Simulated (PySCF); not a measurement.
# Geometry relaxation, with input and output: CH$_{7}$NOSi

CH$_{7}$NOSi, SMILES C[SiH](N)O, computed with PBE0-D3(BJ)/def2-SVPD geometry optimisation, gas phase (PySCF 2.14.0).

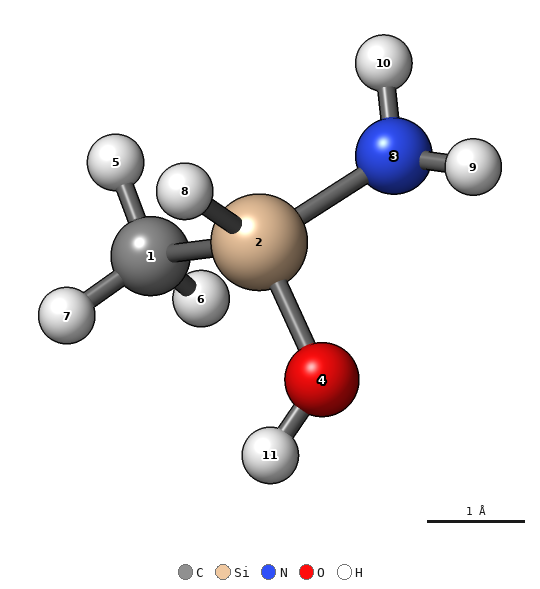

Figure 1. The input geometry (ball-and-stick view, seen at a tilt; atoms are numbered from 1 in the order of the input). Bond lengths as drawn: C–H 1.08 to 1.09 Å, C–Si 1.90 Å, H–N 1.01 Å, H–O 0.95 Å, H–Si 1.47 Å, N–Si 1.72 Å and O–Si 1.63 Å.

Results in brief

```csv
quantity,value
outcome,converged
total energy,−461.358992 hartree
dipole moment,0.44 D
point group,C1
hardware,"1 CPU thread, shared host"
wall time,3 min
peak memory,0.6 GiB
```

Input
```
{"job": {"xc": "PBE0", "basis": "def2-SVPD", "d3": "d3bj", "grid": 2, "kind": "geom"}, "charge": 0, "multiplicity": 1}
C     -1.463840     0.084986    -0.121518
Si     0.348048    -0.380933     0.182962
N      1.233576     1.062263     0.485161
O      1.096932    -0.958233    -1.147320
H     -1.912262     0.524415     0.762726
H     -1.556345     0.806286    -0.927856
H     -2.058719    -0.784891    -0.386045
H      0.419069    -1.417113     1.227412
H      2.229061     1.031490     0.337728
H      1.018299     1.603375     1.304937
H      0.646181    -1.571646    -1.718187
```

The first line tells a small driver script what to run in PySCF; the rest is the geometry in Å.

Command:
```bash
OMP_NUM_THREADS=1 python <driver script> task.json out
```

What the program printed
```
step   0  E = -461.35338037  max force = 0.023920
step   1  E = -461.35651297  max force = 0.004417
step   2  E = -461.35672937  max force = 0.001536
step   3  E = -461.35687898  max force = 0.001684
step   4  E = -461.35711380  max force = 0.004233
step   5  E = -461.35745809  max force = 0.006604
step   6  E = -461.35773102  max force = 0.004730
step   7  E = -461.35813404  max force = 0.001346
step   8  E = -461.35818445  max force = 0.001166
step   9  E = -461.35823671  max force = 0.000777
step  10  E = -461.35826501  max force = 0.000391
step  11  E = -461.35828505  max force = 0.000636
step  12  E = -461.35831507  max force = 0.000807
step  13  E = -461.35835620  max force = 0.001005
step  14  E = -461.35841485  max force = 0.001480
step  15  E = -461.35854175  max force = 0.002668
step  16  E = -461.35819481  max force = 0.006315
step  17  E = -461.35864140  max force = 0.003360
step  18  E = -461.35875834  max force = 0.002857
step  19  E = -461.35888690  max force = 0.001311
step  20  E = -461.35893692  max force = 0.001116
step  21  E = -461.35896065  max force = 0.000833
step  22  E = -461.35898055  max force = 0.000676
step  23  E = -461.35899153  max force = 0.000377
optimisation converged
```

Trajectory as extended XYZ (Å, eV, eV/Å), 20 of the 24 frames kept, from step=0 to step=23
```
11
Properties=species:S:1:pos:R:3:forces:R:3 step=0 energy=-12554.06493
C    -1.4638    0.0850   -0.1215    0.8113  -0.3582   0.0728
Si    0.3481   -0.3809    0.1830   -1.2300   0.8783   0.3582
N     1.2336    1.0623    0.4852   -0.0075   0.0315   0.1484
O     1.0969   -0.9582   -1.1473    0.6702  -0.3722  -1.0719
H    -1.9123    0.5244    0.7627   -0.2008   0.2066   0.5174
H    -1.5563    0.8063   -0.9279    0.0834   0.3418  -0.3651
H    -2.0587   -0.7849   -0.3861   -0.2725  -0.4407  -0.0684
H     0.4191   -1.4171    1.2274   -0.0258  -0.2955   0.4215
H     2.2291    1.0315    0.3377    0.2901   0.0264  -0.0440
H     1.0183    1.6034    1.3049   -0.0416   0.2425   0.2137
H     0.6462   -1.5716   -1.7182   -0.0769  -0.2604  -0.1828
11
Properties=species:S:1:pos:R:3:forces:R:3 step=1 energy=-12554.15017
C    -1.4662    0.1098   -0.0946   -0.0075   0.1398  -0.0555
Si    0.3364   -0.3097    0.1645   -0.0603  -0.2271   0.0935
N     1.2590    1.0970    0.5532    0.0079   0.0299  -0.0185
O     1.0915   -0.8912   -1.2190   -0.0576   0.1186   0.0419
H    -1.9048    0.5484    0.8169    0.0522  -0.0190  -0.0046
H    -1.5811    0.8430   -0.9077   -0.0072  -0.0099   0.0153
H    -2.0663   -0.7796   -0.3433    0.0781  -0.0122   0.0163
H     0.4015   -1.3739    1.2284    0.0022  -0.0040  -0.0965
H     2.2626    1.0663    0.4251   -0.0126   0.0070  -0.0054
H     1.0151    1.6695    1.3504   -0.0142   0.0042  -0.0407
H     0.6943   -1.6284   -1.6844    0.0191  -0.0271   0.0541
11
Properties=species:S:1:pos:R:3:forces:R:3 step=2 energy=-12554.15606
C    -1.4611    0.1176   -0.0928   -0.0271   0.0790  -0.0257
Si    0.3327   -0.3189    0.1684    0.0048  -0.0551   0.0359
N     1.2500    1.0934    0.5501    0.0204  -0.0109   0.0121
O     1.0892   -0.8879   -1.2160   -0.0302   0.0610  -0.0344
H    -1.8927    0.5490    0.8243    0.0080  -0.0107   0.0084
H    -1.5743    0.8563   -0.9004    0.0080  -0.0138   0.0118
H    -2.0565   -0.7726   -0.3455    0.0074  -0.0134   0.0086
H     0.3986   -1.3942    1.2157   -0.0064  -0.0195  -0.0340
H     2.2531    1.0702    0.4187   -0.0025   0.0064   0.0056
H     1.0015    1.6736    1.3395   -0.0111   0.0208  -0.0223
H     0.7015   -1.6353   -1.6725    0.0287  -0.0436   0.0340
11
Properties=species:S:1:pos:R:3:forces:R:3 step=4 energy=-12554.16652
C    -1.4617    0.1460   -0.0788    0.0268  -0.1261   0.0726
Si    0.3231   -0.3365    0.1573    0.0523   0.2177  -0.0640
N     1.2354    1.0786    0.5455    0.0310  -0.1019   0.0548
O     1.0805   -0.8720   -1.2374   -0.0355  -0.0088  -0.1215
H    -1.8687    0.5474    0.8621   -0.0363   0.0208   0.0019
H    -1.5707    0.9080   -0.8618   -0.0011   0.0168  -0.0226
H    -2.0626   -0.7360   -0.3460   -0.0576   0.0243  -0.0158
H     0.3861   -1.4562    1.1508   -0.0065  -0.0223   0.0600
H     2.2396    1.0713    0.4255    0.0061  -0.0069   0.0227
H     0.9593    1.6973    1.2943   -0.0221   0.0240  -0.0123
H     0.7814   -1.6968   -1.6223    0.0428  -0.0377   0.0242
11
Properties=species:S:1:pos:R:3:forces:R:3 step=5 energy=-12554.17589
C    -1.4697    0.1796   -0.0544    0.0671  -0.2595   0.1050
Si    0.3079   -0.3514    0.1295    0.0738   0.3396  -0.1194
N     1.2245    1.0523    0.5402    0.0447  -0.1249   0.0963
O     1.0534   -0.8532   -1.2841   -0.0450  -0.0794  -0.1490
H    -1.8427    0.5462    0.9143   -0.0509   0.0494  -0.0083
H    -1.5780    0.9711   -0.8056   -0.0195   0.0410  -0.0376
H    -2.0894   -0.6839   -0.3380   -0.0783   0.0496  -0.0346
H     0.3664   -1.5219    1.0612    0.0135  -0.0116   0.1071
H     2.2313    1.0515    0.4532    0.0109  -0.0124   0.0261
H     0.9085    1.7275    1.2202   -0.0364   0.0235   0.0040
H     0.9295   -1.7666   -1.5471    0.0201  -0.0153   0.0104
11
Properties=species:S:1:pos:R:3:forces:R:3 step=6 energy=-12554.18331
C    -1.4726    0.1850   -0.0478    0.0590  -0.2006   0.0720
Si    0.3065   -0.3498    0.1153    0.0519   0.2432  -0.0860
N     1.2272    1.0445    0.5434    0.0400  -0.1011   0.0757
O     1.0350   -0.8527   -1.3084   -0.0472  -0.0553  -0.1076
H    -1.8373    0.5485    0.9255   -0.0372   0.0420  -0.0096
H    -1.5852    0.9829   -0.7927   -0.0184   0.0331  -0.0272
H    -2.1017   -0.6706   -0.3342   -0.0511   0.0385  -0.0284
H     0.3680   -1.5287    1.0388    0.0223   0.0004   0.0822
H     2.2353    1.0410    0.4752    0.0050  -0.0067   0.0241
H     0.8965    1.7351    1.2007   -0.0308   0.0129  -0.0045
H     0.9701   -1.7841   -1.5264    0.0067  -0.0063   0.0092
11
Properties=species:S:1:pos:R:3:forces:R:3 step=7 energy=-12554.19428
C    -1.4746    0.1877   -0.0390   -0.0004   0.0367  -0.0069
Si    0.3096   -0.3399    0.0879   -0.0242  -0.0692   0.0237
N     1.2416    1.0290    0.5561    0.0257   0.0034   0.0040
O     0.9804   -0.8575   -1.3625   -0.0371   0.0184   0.0108
H    -1.8315    0.5590    0.9351    0.0006   0.0010  -0.0089
H    -1.5999    0.9910   -0.7799    0.0044  -0.0059   0.0039
H    -2.1214   -0.6539   -0.3272    0.0231  -0.0088  -0.0032
H     0.3908   -1.5201    1.0160    0.0255   0.0134  -0.0183
H     2.2514    1.0161    0.5346   -0.0053   0.0054   0.0168
H     0.8812    1.7458    1.1688   -0.0073   0.0046  -0.0232
H     1.0143   -1.8060   -1.5004   -0.0049   0.0010   0.0013
11
Properties=species:S:1:pos:R:3:forces:R:3 step=8 energy=-12554.19565
C    -1.4753    0.1957   -0.0299   -0.0094   0.0398  -0.0089
Si    0.3052   -0.3448    0.0808   -0.0189  -0.0600   0.0203
N     1.2430    1.0169    0.5566    0.0199   0.0125   0.0162
O     0.9506   -0.8612   -1.3816   -0.0249  -0.0093   0.0120
H    -1.8255    0.5651    0.9472    0.0033  -0.0042  -0.0090
H    -1.5997    1.0032   -0.7664    0.0063  -0.0068   0.0013
H    -2.1278   -0.6403   -0.3207    0.0173  -0.0100  -0.0025
H     0.3944   -1.5327    0.9976    0.0259   0.0167  -0.0148
H     2.2526    1.0017    0.5566    0.0012   0.0053   0.0101
H     0.8704    1.7569    1.1329   -0.0075   0.0085  -0.0140
H     1.0538   -1.8094   -1.4837   -0.0133   0.0074  -0.0106
11
Properties=species:S:1:pos:R:3:forces:R:3 step=10 energy=-12554.19784
C    -1.4693    0.2053   -0.0194   -0.0082   0.0067   0.0176
Si    0.3057   -0.3517    0.0830    0.0021   0.0161  -0.0044
N     1.2520    1.0047    0.5618    0.0008  -0.0149   0.0025
O     0.8960   -0.8753   -1.4001    0.0201  -0.0007   0.0111
H    -1.8235    0.5808    0.9531   -0.0021  -0.0042   0.0004
H    -1.5834    1.0088   -0.7617    0.0048  -0.0029  -0.0048
H    -2.1212   -0.6297   -0.3140   -0.0036   0.0004  -0.0002
H     0.4209   -1.5386    0.9944    0.0023  -0.0040  -0.0001
H     2.2607    0.9879    0.5985   -0.0010  -0.0018   0.0043
H     0.8612    1.7779    1.0795   -0.0048   0.0078  -0.0175
H     1.0429   -1.8190   -1.4858   -0.0105  -0.0025  -0.0090
11
Properties=species:S:1:pos:R:3:forces:R:3 step=11 energy=-12554.19839
C    -1.4664    0.2086   -0.0153    0.0018  -0.0184   0.0180
Si    0.3071   -0.3545    0.0864    0.0010   0.0327  -0.0140
N     1.2556    1.0013    0.5622   -0.0025  -0.0197   0.0074
O     0.8844   -0.8813   -1.4005    0.0280   0.0022   0.0034
H    -1.8239    0.5866    0.9547   -0.0003   0.0007   0.0025
H    -1.5744    1.0094   -0.7613   -0.0022   0.0025  -0.0035
H    -2.1179   -0.6262   -0.3116   -0.0090   0.0059  -0.0007
H     0.4285   -1.5397    0.9982   -0.0031  -0.0064   0.0046
H     2.2635    0.9834    0.6140   -0.0014  -0.0027   0.0022
H     0.8584    1.7885    1.0533   -0.0020   0.0090  -0.0173
H     1.0268   -1.8251   -1.4908   -0.0102  -0.0058  -0.0027
11
Properties=species:S:1:pos:R:3:forces:R:3 step=12 energy=-12554.19921
C    -1.4618    0.2128   -0.0098    0.0130  -0.0415   0.0056
Si    0.3101   -0.3580    0.0916   -0.0041   0.0374  -0.0205
N     1.2614    0.9969    0.5623   -0.0069  -0.0200   0.0196
O     0.8753   -0.8912   -1.3978    0.0314   0.0067  -0.0074
H    -1.8230    0.5943    0.9571    0.0042   0.0063   0.0053
H    -1.5618    1.0101   -0.7607   -0.0116   0.0086   0.0017
H    -2.1143   -0.6206   -0.3081   -0.0113   0.0103  -0.0001
H     0.4367   -1.5397    1.0064   -0.0062  -0.0048   0.0084
H     2.2674    0.9764    0.6394   -0.0012  -0.0030  -0.0026
H     0.8558    1.8071    1.0067    0.0027   0.0099  -0.0165
H     0.9960   -1.8370   -1.4978   -0.0100  -0.0099   0.0063
11
Properties=species:S:1:pos:R:3:forces:R:3 step=13 energy=-12554.20032
C    -1.4550    0.2176   -0.0035    0.0194  -0.0517  -0.0195
Si    0.3148   -0.3620    0.0984   -0.0112   0.0260  -0.0210
N     1.2693    0.9911    0.5628   -0.0106  -0.0147   0.0409
O     0.8713   -0.9071   -1.3903    0.0270   0.0105  -0.0187
H    -1.8188    0.6037    0.9602    0.0100   0.0096   0.0086
H    -1.5474    1.0116   -0.7593   -0.0190   0.0130   0.0094
H    -2.1110   -0.6125   -0.3037   -0.0093   0.0106   0.0018
H     0.4440   -1.5370    1.0209   -0.0054   0.0019   0.0111
H     2.2713    0.9661    0.6785    0.0008  -0.0029  -0.0114
H     0.8566    1.8354    0.9300    0.0076   0.0104  -0.0155
H     0.9469   -1.8559   -1.5046   -0.0092  -0.0126   0.0143
11
Properties=species:S:1:pos:R:3:forces:R:3 step=15 energy=-12554.20537
C    -1.4349    0.2354    0.0115   -0.0072  -0.0364  -0.1117
Si    0.3270   -0.3708    0.1276   -0.0412  -0.0855  -0.0094
N     1.2910    0.9703    0.5860   -0.0057   0.0616   0.1372
O     0.8568   -0.9852   -1.3471   -0.0190   0.0136  -0.0362
H    -1.7952    0.6371    0.9696    0.0275   0.0010   0.0103
H    -1.5139    1.0248   -0.7526   -0.0074   0.0123   0.0315
H    -2.1099   -0.5777   -0.2931    0.0013  -0.0084   0.0087
H     0.4633   -1.5002    1.1012    0.0073   0.0464   0.0349
H     2.2528    0.9255    0.8838    0.0454  -0.0460  -0.0516
H     0.9586    1.9183    0.4985   -0.0023   0.0375  -0.0223
H     0.7462   -1.9264   -1.4959    0.0014   0.0041   0.0085
11
Properties=species:S:1:pos:R:3:forces:R:3 step=16 energy=-12554.19593
C    -1.4357    0.2382    0.0028   -0.0525  -0.0410  -0.1893
Si    0.3279   -0.3534    0.1698   -0.1717  -0.3247   0.0311
N     1.2857    0.9940    0.6098    0.1659   0.2649  -0.0019
O     0.8502   -1.0596   -1.2705   -0.0092   0.0902   0.0080
H    -1.8002    0.6666    0.9472    0.0250  -0.0023   0.0119
H    -1.5146    1.0112   -0.7795    0.0400   0.0066   0.0591
H    -2.1144   -0.5750   -0.2936    0.0033  -0.0380   0.0362
H     0.4820   -1.3923    1.2335   -0.0368   0.0517   0.0619
H     2.1779    0.9249    1.0729    0.1049  -0.1769   0.0217
H     1.2452    1.8420    0.0645   -0.0777   0.1382  -0.0399
H     0.5380   -1.9456   -1.4674    0.0089   0.0313   0.0012
11
Properties=species:S:1:pos:R:3:forces:R:3 step=17 energy=-12554.20809
C    -1.4341    0.2346    0.0057   -0.0321  -0.0081  -0.1294
Si    0.3285   -0.3639    0.1492   -0.0636  -0.1728   0.0025
N     1.2925    0.9769    0.6041    0.0246   0.1473   0.1007
O     0.8595   -1.0216   -1.3087   -0.0298   0.0341  -0.0102
H    -1.7938    0.6467    0.9595    0.0194  -0.0053   0.0084
H    -1.5150    1.0198   -0.7633    0.0178   0.0038   0.0382
H    -2.1124   -0.5769   -0.2959    0.0113  -0.0233   0.0191
H     0.4694   -1.4483    1.1703   -0.0019   0.0494   0.0357
H     2.2256    0.9141    0.9800    0.0643  -0.0898  -0.0405
H     1.0863    1.9075    0.2734   -0.0184   0.0518  -0.0219
H     0.6354   -1.9378   -1.4849    0.0084   0.0128  -0.0028
11
Properties=species:S:1:pos:R:3:forces:R:3 step=18 energy=-12554.21127
C    -1.4412    0.2057   -0.0234   -0.0544   0.1469  -0.0163
Si    0.3280   -0.3512    0.1714    0.0601  -0.1145  -0.0059
N     1.2980    0.9939    0.6175   -0.0263   0.1406   0.0417
O     0.9204   -1.0360   -1.2516   -0.0899  -0.0063   0.0545
H    -1.7912    0.6240    0.9327   -0.0420  -0.0308  -0.0038
H    -1.5452    0.9924   -0.7877    0.0561  -0.0269   0.0022
H    -2.1164   -0.6151   -0.3067    0.0531  -0.0325   0.0277
H     0.4417   -1.3740    1.2579    0.0086  -0.0101  -0.0394
H     2.2405    0.8836    0.9632   -0.0013  -0.0197  -0.0235
H     1.1517    1.9138    0.2238    0.0085  -0.0470  -0.0074
H     0.5555   -1.8862   -1.5077    0.0274   0.0002  -0.0299
11
Properties=species:S:1:pos:R:3:forces:R:3 step=19 energy=-12554.21477
C    -1.4410    0.2159   -0.0151   -0.0299   0.0628   0.0029
Si    0.3256   -0.3524    0.1725    0.0224  -0.0606  -0.0155
N     1.2932    0.9951    0.6214   -0.0079   0.0674   0.0397
O     0.8926   -1.0302   -1.2633   -0.0389  -0.0032   0.0292
H    -1.8023    0.6297    0.9383   -0.0195  -0.0142  -0.0077
H    -1.5315    1.0014   -0.7814    0.0266  -0.0116  -0.0015
H    -2.1091   -0.6075   -0.3065    0.0180  -0.0190   0.0055
H     0.4526   -1.3887    1.2429    0.0033   0.0038  -0.0027
H     2.2317    0.8866    0.9778    0.0195  -0.0318  -0.0221
H     1.1634    1.9038    0.1987   -0.0107  -0.0047  -0.0111
H     0.5667   -1.9026   -1.4958    0.0173   0.0111  -0.0166
11
Properties=species:S:1:pos:R:3:forces:R:3 step=21 energy=-12554.21677
C    -1.4460    0.2180   -0.0108    0.0217  -0.0335   0.0428
Si    0.3209   -0.3494    0.1868   -0.0230   0.0285  -0.0208
N     1.2868    1.0015    0.6401    0.0119  -0.0360   0.0273
O     0.8802   -1.0138   -1.2568    0.0133  -0.0082  -0.0056
H    -1.8342    0.6228    0.9353    0.0032   0.0065  -0.0064
H    -1.5197    1.0017   -0.7796   -0.0120   0.0028  -0.0129
H    -2.0944   -0.6159   -0.3166   -0.0155   0.0087  -0.0194
H     0.4580   -1.3902    1.2500   -0.0050  -0.0028   0.0100
H     2.2394    0.8713    0.9509    0.0200   0.0064  -0.0044
H     1.1723    1.8973    0.1867   -0.0157   0.0233  -0.0123
H     0.5784   -1.8923   -1.4967    0.0010   0.0042   0.0017
11
Properties=species:S:1:pos:R:3:forces:R:3 step=22 energy=-12554.21731
C    -1.4462    0.2175   -0.0088    0.0166  -0.0205   0.0243
Si    0.3209   -0.3516    0.1812   -0.0058   0.0282  -0.0085
N     1.2869    0.9965    0.6429   -0.0111  -0.0348   0.0283
O     0.8804   -1.0030   -1.2679    0.0126  -0.0067  -0.0080
H    -1.8355    0.6173    0.9388    0.0044   0.0055  -0.0013
H    -1.5200    1.0047   -0.7742   -0.0116   0.0024  -0.0070
H    -2.0948   -0.6142   -0.3205   -0.0071   0.0085  -0.0124
H     0.4569   -1.4062    1.2316   -0.0020  -0.0014   0.0010
H     2.2493    0.8736    0.9258    0.0018   0.0188  -0.0129
H     1.1353    1.9101    0.2381    0.0034   0.0013  -0.0066
H     0.6086   -1.8938   -1.4975   -0.0010  -0.0014   0.0031
11
Properties=species:S:1:pos:R:3:forces:R:3 step=23 energy=-12554.21761
C    -1.4471    0.2167   -0.0078    0.0057  -0.0047   0.0009
Si    0.3201   -0.3523    0.1784    0.0024   0.0091  -0.0036
N     1.2838    0.9947    0.6478   -0.0104  -0.0128   0.0194
O     0.8839   -0.9961   -1.2726    0.0051  -0.0024  -0.0034
H    -1.8363    0.6124    0.9415    0.0030   0.0022   0.0016
H    -1.5225    1.0075   -0.7698   -0.0052   0.0013   0.0002
H    -2.0966   -0.6124   -0.3250    0.0005   0.0042  -0.0021
H     0.4542   -1.4145    1.2219   -0.0003  -0.0008  -0.0043
H     2.2530    0.8760    0.9091   -0.0034   0.0151  -0.0087
H     1.1168    1.9137    0.2611    0.0046  -0.0078  -0.0031
H     0.6326   -1.8947   -1.4952   -0.0018  -0.0034   0.0030
```

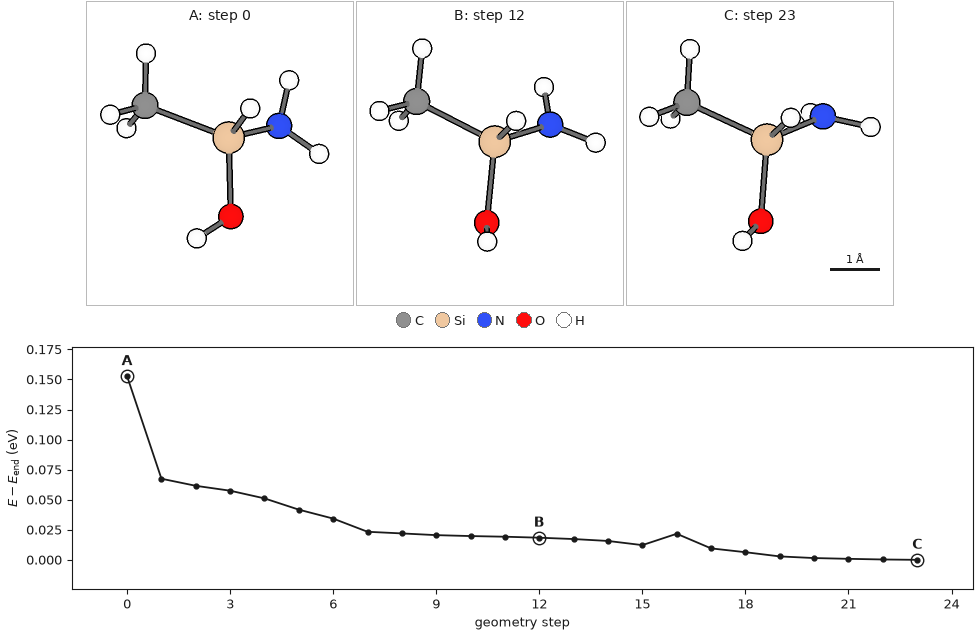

Figure 2. Frames of the relaxation (ball-and-stick view, seen at a tilt) above the curves, on which the letters mark them (steps are counted from 0).

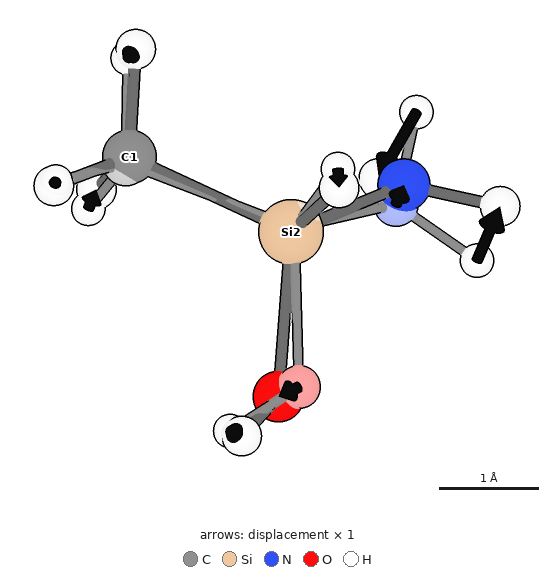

Figure 3. Start (faint) and end (solid) with the displacements as black arrows, at true length (ball-and-stick view, seen at a tilt). The two geometries are laid on each other by the best rigid fit. After 23 geometry steps the energy has fallen by 0.153 eV. Largest force component: 1.2 eV/Å at the start, 0.019 eV/Å at the end. H10 moves most after the best rigid fit: 0.94 Å. Largest moves by element: H 0.94 Å, O 0.27 Å, N 0.26 Å, C 0.07 Å, Si 0.06 Å. Among the contacts that change: Si2–O4 1.632 → 1.685 Å, C1–Si2 1.895 → 1.866 Å, Si2–H8 1.473 → 1.495 Å, C1–H5 1.084 → 1.100 Å. Among the angles that change: N3–Si2–O4 101.8° → 110.3°, N3–Si2–H8 116.2° → 108.4°, Si2–N3–H9 117.2° → 121.0°. (Atoms are counted from 1 in the order of the input.)

Hardware used: one thread of Arm Neoverse V2. The machine was shared with other jobs.
